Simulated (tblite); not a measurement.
Geometry relaxation, with input and output: C$_{6}$H$_{6}$F$_{2}$

The run: geometry relaxation of C$_{6}$H$_{6}$F$_{2}$, SMILES FC1=C(F)CCC=C1. Method and program: GFN2-xTB geometry optimisation, gas phase (tblite 0.8.0).

It belongs to a series of runs on one base structure; here: constitutional isomer.

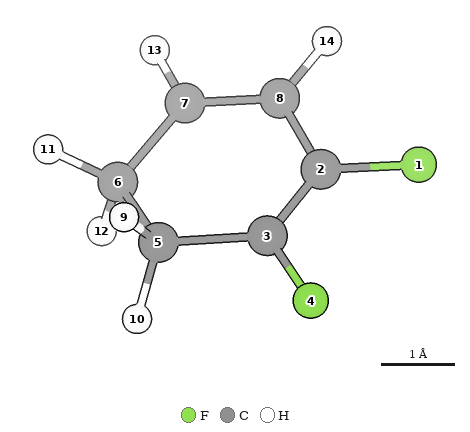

The structure as given in the input (ball-and-stick view, seen at a tilt; atoms are numbered from 1 in the order of the input). Bond lengths as drawn: C–C 1.32 to 1.54 Å, C–F 1.36 Å and C–H 1.09 to 1.10 Å.

Key numbers:

| quantity | value |
| --- | --- |
| outcome | converged |
| total energy | −689.3603 eV |
| hardware | 1 CPU thread, shared host |
| peak memory | 0.18 GiB |

Input:
```
{"job": {"kind": "relax", "xc": "GFN2-xTB", "basis": "xTB"}, "charge": 0, "multiplicity": 1}
F      2.604600     1.260800     0.124000
C      1.391500     0.658000     0.030200
C      0.311200     1.347600    -0.281700
F      0.411200     2.686300    -0.523700
C     -1.048500     0.705900    -0.402800
C     -1.143400    -0.722900     0.157100
C      0.183500    -1.416000     0.342000
C      1.357500    -0.758900     0.288700
H     -1.309000     0.684000    -1.473200
H     -1.800800     1.335800     0.088700
H     -1.776600    -1.327500    -0.501300
H     -1.647700    -0.694400     1.134700
H      0.164400    -2.484000     0.564700
H      2.301400    -1.275100     0.430400
```

The first line tells a small driver script what to run in tblite; the rest is the geometry in Å.

Launch command:
```bash
OMP_NUM_THREADS=1 python <driver script> task.json out
```

Log:
```
step      E/eV     max force
  0    -689.26336    1.074
  1    -689.28387    0.949
  2    -689.29810    0.367
  3    -689.30600    0.315
  4    -689.31508    0.341
  5    -689.31910    0.264
  6    -689.32171    0.117
  7    -689.32358    0.111
  8    -689.32480    0.099
  9    -689.32522    0.050
 10    -689.32546    0.050
 11    -689.32574    0.057
 12    -689.32609    0.076
 13    -689.32649    0.067
 14    -689.32694    0.059
 15    -689.32749    0.072
 16    -689.32824    0.082
 17    -689.32914    0.110
 18    -689.33009    0.121
 19    -689.33110    0.113
 20    -689.33232    0.098
 21    -689.33384    0.119
 22    -689.33565    0.129
 23    -689.33762    0.104
 24    -689.33968    0.105
 25    -689.34177    0.110
 26    -689.34389    0.105
 27    -689.34616    0.103
 28    -689.34877    0.116
 29    -689.35144    0.170
 30    -689.35221    0.176
 31    -689.35503    0.108
 32    -689.35616    0.078
 33    -689.35759    0.081
 34    -689.35853    0.096
 35    -689.35932    0.065
 36    -689.35967    0.041
 37    -689.35988    0.032
 38    -689.36004    0.035
 39    -689.36016    0.030
 40    -689.36021    0.018
 41    -689.36024    0.011
 42    -689.36026    0.011
 43    -689.36028    0.011
 44    -689.36029    0.010
 45    -689.36030    0.008
```

Trajectory as extended XYZ (Å, eV, eV/Å), 8 of the 46 frames kept, from step=0 to step=45:
```
14
Properties=species:S:1:pos:R:3:forces:R:3 step=0 energy=-689.26336
F     2.6046    1.2608    0.1240   -0.1650  -0.1580  -0.0340
C     1.3915    0.6580    0.0302    0.9900  -0.2360   0.2090
C     0.3112    1.3476   -0.2817   -0.7350   0.5720  -0.0300
F     0.4112    2.6863   -0.5237   -0.4250  -0.5460   0.0290
C    -1.0485    0.7059   -0.4028   -0.0360   0.3180  -0.4130
C    -1.1434   -0.7229    0.1571    0.2630  -0.1520   0.3020
C     0.1835   -1.4160    0.3420    0.5360   0.3030  -0.0510
C     1.3575   -0.7589    0.2887   -0.6880  -0.8220   0.0650
H    -1.3090    0.6840   -1.4732    0.0780   0.1260   0.1340
H    -1.8008    1.3358    0.0887    0.2120   0.0310  -0.1020
H    -1.7766   -1.3275   -0.5013    0.0920   0.0470   0.0980
H    -1.6477   -0.6944    1.1347    0.1230  -0.0920  -0.0970
H     0.1644   -2.4840    0.5647   -0.0680   0.4040  -0.1160
H     2.3014   -1.2751    0.4304   -0.1760   0.2050   0.0070
14
Properties=species:S:1:pos:R:3:forces:R:3 step=6 energy=-689.32171
F     2.6105    1.2419    0.1232    0.0730   0.0050   0.0050
C     1.4042    0.6477    0.0357   -0.0410   0.0990  -0.0190
C     0.3022    1.3350   -0.2612    0.0360   0.0160  -0.0550
F     0.3445    2.6555   -0.5261   -0.0690   0.0770   0.0140
C    -1.0458    0.7078   -0.4147   -0.0520   0.0060  -0.0040
C    -1.1302   -0.7131    0.1629   -0.0420  -0.0750   0.0160
C     0.1849   -1.4041    0.3365    0.0420  -0.0340  -0.0110
C     1.3518   -0.7720    0.2868    0.0400  -0.0250   0.0300
H    -1.2998    0.7036   -1.4817    0.0670   0.0060   0.0150
H    -1.7800    1.3514    0.0749   -0.0090   0.0500  -0.0150
H    -1.7583   -1.3231   -0.4851   -0.0760  -0.0680  -0.0570
H    -1.6275   -0.7031    1.1374    0.0240   0.0560   0.0750
H     0.1483   -2.4597    0.5524   -0.0500  -0.0540  -0.0180
H     2.2946   -1.2683    0.4366    0.0570  -0.0600   0.0240
14
Properties=species:S:1:pos:R:3:forces:R:3 step=13 energy=-689.32649
F     2.6174    1.2410    0.1226   -0.0010  -0.0210   0.0080
C     1.4064    0.6521    0.0357    0.0080   0.0280   0.0080
C     0.3049    1.3391   -0.2634   -0.0650   0.0020   0.0160
F     0.3201    2.6640   -0.5191    0.0360  -0.0300   0.0200
C    -1.0428    0.7056   -0.4150   -0.0290  -0.0170  -0.0290
C    -1.1319   -0.7174    0.1627   -0.0250   0.0190   0.0200
C     0.1855   -1.4089    0.3304    0.0230   0.0230  -0.0190
C     1.3519   -0.7726    0.2892    0.0030   0.0140  -0.0190
H    -1.2838    0.7004   -1.4837    0.0160  -0.0120  -0.0250
H    -1.7780    1.3579    0.0648    0.0120  -0.0230  -0.0180
H    -1.7718   -1.3307   -0.4762   -0.0080   0.0270   0.0120
H    -1.6131   -0.6928    1.1459    0.0070   0.0100   0.0350
H     0.1400   -2.4663    0.5411    0.0100  -0.0140  -0.0130
H     2.2945   -1.2718    0.4429    0.0130  -0.0080   0.0050
14
Properties=species:S:1:pos:R:3:forces:R:3 step=19 energy=-689.33110
F     2.6169    1.2391    0.1287   -0.0420   0.0170   0.0440
C     1.4020    0.6579    0.0427    0.0360  -0.0500   0.0170
C     0.2971    1.3428   -0.2473    0.0100   0.0050  -0.0330
F     0.3126    2.6708   -0.4829   -0.0150  -0.0130  -0.0020
C    -1.0398    0.6938   -0.4338    0.0150   0.0380   0.0310
C    -1.1349   -0.7139    0.1758   -0.0020   0.0470  -0.0150
C     0.1836   -1.4125    0.3047   -0.0050   0.0180   0.0290
C     1.3470   -0.7689    0.2788   -0.0110  -0.0460   0.0210
H    -1.2416    0.6650   -1.5122   -0.0060  -0.0070   0.0590
H    -1.7877    1.3453    0.0217   -0.0780   0.0220  -0.0790
H    -1.8164   -1.3191   -0.4261    0.0190  -0.0060   0.0290
H    -1.5719   -0.6589    1.1810    0.0370   0.0030  -0.0320
H     0.1462   -2.4736    0.4964   -0.0040  -0.0150   0.0020
H     2.2861   -1.2680    0.4504    0.0450  -0.0130  -0.0710
14
Properties=species:S:1:pos:R:3:forces:R:3 step=26 energy=-689.34389
F     2.5929    1.2479    0.1935   -0.0250   0.0310   0.0620
C     1.3865    0.6572    0.0722   -0.0620  -0.0330   0.0410
C     0.2786    1.3455   -0.2126    0.0910  -0.0100   0.0030
F     0.2968    2.6780   -0.4052   -0.0280   0.0740  -0.0220
C    -1.0380    0.6807   -0.4682    0.0400  -0.0340  -0.0240
C    -1.1293   -0.6878    0.2125    0.0180  -0.0550   0.0370
C     0.1805   -1.4225    0.2633   -0.0590  -0.0090   0.0190
C     1.3448   -0.7785    0.2581    0.0090  -0.0190  -0.0590
H    -1.1486    0.5750   -1.5522    0.0210  -0.0450  -0.0920
H    -1.8499    1.3332   -0.1403    0.0490  -0.0040   0.0770
H    -1.8915   -1.2877   -0.2849    0.0270  -0.0470  -0.0360
H    -1.4570   -0.5683    1.2505   -0.0260   0.0480   0.0640
H     0.1418   -2.4950    0.3974   -0.0290   0.0970   0.0180
H     2.2917   -1.2781    0.3938   -0.0260   0.0060  -0.0900
14
Properties=species:S:1:pos:R:3:forces:R:3 step=32 energy=-689.35616
F     2.5657    1.2626    0.2714    0.0440  -0.0210   0.0610
C     1.3723    0.6587    0.1002    0.0460   0.0190  -0.0480
C     0.2726    1.3506   -0.2028   -0.0200  -0.0300  -0.0590
F     0.2839    2.6879   -0.3765   -0.0260  -0.0490   0.0290
C    -1.0273    0.6658   -0.4942   -0.0320  -0.0080  -0.0090
C    -1.1254   -0.6737    0.2425   -0.0440  -0.0060   0.0040
C     0.1734   -1.4232    0.2558   -0.0140   0.0180   0.0120
C     1.3404   -0.7852    0.2270   -0.0080   0.0360   0.0030
H    -1.0967    0.5128   -1.5800    0.0130  -0.0120   0.0590
H    -1.8533    1.3218   -0.2094    0.0380  -0.0250   0.0040
H    -1.9035   -1.2875   -0.2153   -0.0060   0.0540   0.0420
H    -1.4108   -0.5050    1.2899   -0.0270   0.0050  -0.0720
H     0.1185   -2.4950    0.3659    0.0400   0.0040   0.0030
H     2.2896   -1.2911    0.3032   -0.0050   0.0180  -0.0280
14
Properties=species:S:1:pos:R:3:forces:R:3 step=39 energy=-689.36016
F     2.5615    1.2608    0.3220    0.0060  -0.0010   0.0000
C     1.3733    0.6618    0.1036    0.0090   0.0070   0.0000
C     0.2718    1.3475   -0.2054   -0.0090   0.0080  -0.0030
F     0.2644    2.6872   -0.3507   -0.0050  -0.0050   0.0100
C    -1.0213    0.6533   -0.5076    0.0020   0.0170  -0.0130
C    -1.1269   -0.6668    0.2572   -0.0120   0.0260  -0.0030
C     0.1698   -1.4203    0.2508   -0.0040  -0.0020   0.0000
C     1.3372   -0.7833    0.2084   -0.0090  -0.0050  -0.0040
H    -1.0695    0.4730   -1.5883   -0.0060  -0.0110   0.0000
H    -1.8504    1.3140   -0.2495    0.0050   0.0020  -0.0020
H    -1.9254   -1.2746   -0.1689    0.0060  -0.0030  -0.0060
H    -1.3932   -0.4682    1.3022    0.0020  -0.0080   0.0090
H     0.1222   -2.4929    0.3462    0.0100  -0.0260   0.0110
H     2.2861   -1.2920    0.2577    0.0060  -0.0010   0.0000
14
Properties=species:S:1:pos:R:3:forces:R:3 step=45 energy=-689.36030
F     2.5627    1.2596    0.3222   -0.0050  -0.0020  -0.0040
C     1.3738    0.6620    0.1022   -0.0020   0.0000  -0.0030
C     0.2723    1.3481   -0.2067   -0.0030   0.0010  -0.0010
F     0.2631    2.6879   -0.3484    0.0020  -0.0010   0.0070
C    -1.0213    0.6543   -0.5082    0.0030   0.0000   0.0010
C    -1.1272   -0.6660    0.2569   -0.0010   0.0010  -0.0020
C     0.1694   -1.4209    0.2516    0.0040   0.0060   0.0020
C     1.3365   -0.7834    0.2073    0.0030   0.0010  -0.0020
H    -1.0723    0.4715   -1.5884    0.0030   0.0020   0.0040
H    -1.8489    1.3165   -0.2488    0.0020  -0.0040  -0.0040
H    -1.9237   -1.2741   -0.1719   -0.0060  -0.0040  -0.0030
H    -1.3951   -0.4703    1.3022    0.0010  -0.0010   0.0000
H     0.1242   -2.4941    0.3507   -0.0030   0.0050   0.0050
H     2.2858   -1.2915    0.2572    0.0030  -0.0020   0.0000
```

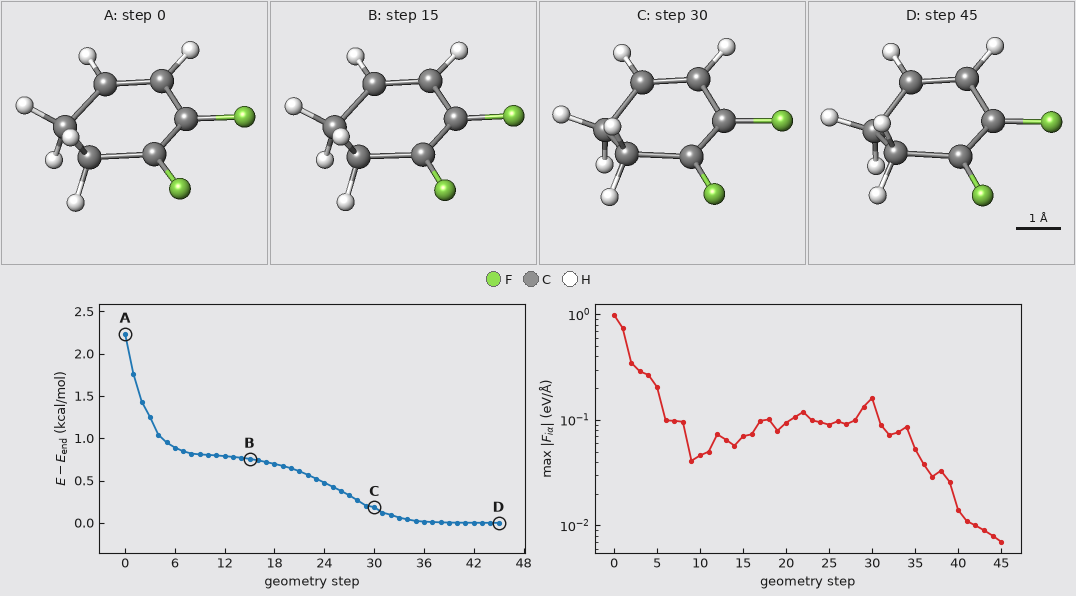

Frames of the relaxation (ball-and-stick view, seen at a tilt) above the curves, on which the letters mark them (steps are counted from 0).

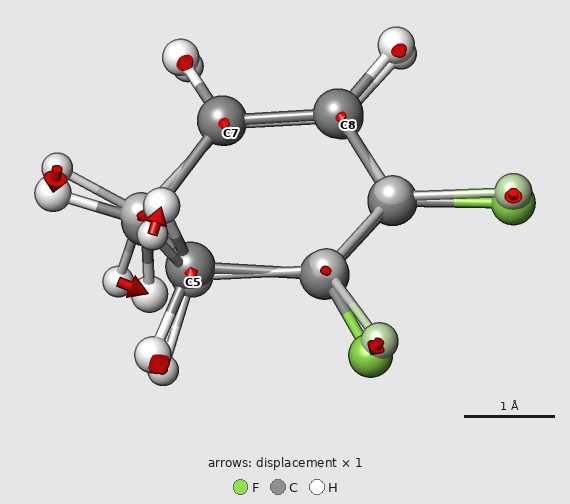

Start (faint) and end (solid) with the displacements as red arrows, at true length (ball-and-stick view, seen at a tilt). The two geometries are laid on each other by the best rigid fit. After 45 geometry steps the energy has fallen by 2.24 kcal/mol. Largest force component: 0.99 eV/Å at the start, 0.007 eV/Å at the end. H12 moves most after the best rigid fit: 0.38 Å. By element the largest moves are H 0.38 Å, F 0.23 Å, C 0.12 Å. Among the contacts that change: C3–F4 1.364 → 1.347 Å, C7–C8 1.346 → 1.331 Å, C2–C3 1.319 → 1.334 Å, C7–H13 1.091 → 1.079 Å. Among the angles that change: C3–C5–C6 114.9° → 111.0°, C2–C3–F4 119.7° → 122.8°, C5–C6–C7 114.7° → 111.9°. (Atoms are counted from 1 in the order of the input.)

Run time: the GFN2-xTB geometry optimisation behind this (14 atoms in its input) took 0.39 s (wall time) on one thread of Arm Neoverse N1. The machine was shared, so the time is rough.
